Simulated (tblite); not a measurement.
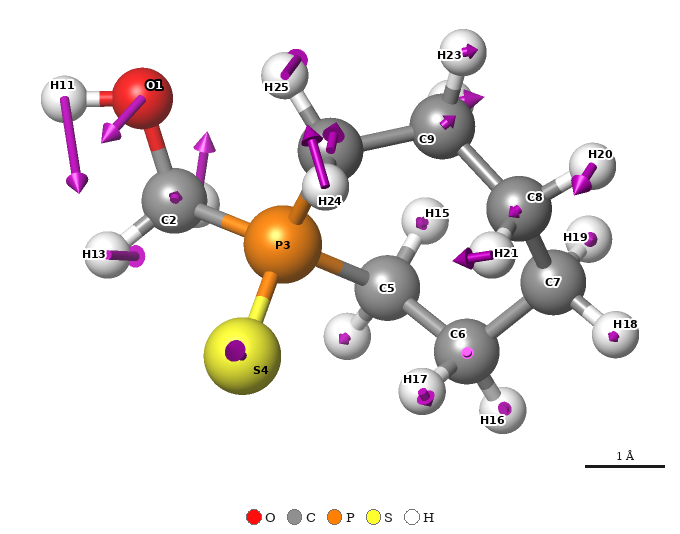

A relaxation of C7H15OPS. The starting structure is drawn; purple arrows show the displacements, at their true length. The two geometries are superimposed by the best rigid fit.

The picture is a ball-and-stick view, seen from a free direction.

These are results of GFN2-xTB geometry optimisation, gas phase in tblite 0.8.0, not measurements. 

**What happened in the run?**

An H atom moves most after the best rigid fit: 1.68 Å. By element the largest moves are H 1.68 Å, O 0.90 Å, C 0.52 Å, S 0.48 Å, P 0.05 Å. Among the contacts that change: P–S 1.738 → 1.944 Å, C–P 1.776 → 1.868 Å, C–P 1.803 → 1.851 Å, C–C 1.494 → 1.535 Å. Bond angles that change, for instance: C–P–C 114.9° → 103.1°, S–P–C 105.9° → 115.8°, O–C–P 115.3° → 108.4°. Among other motions, torsion angles change about C–O by about 85°, C–P by about 60°, C–C by about 25°. After 198 geometry steps the energy has fallen by 50.3 kcal/mol. The run took 2.3 s on 1 thread of Arm Neoverse V1, on a shared host.
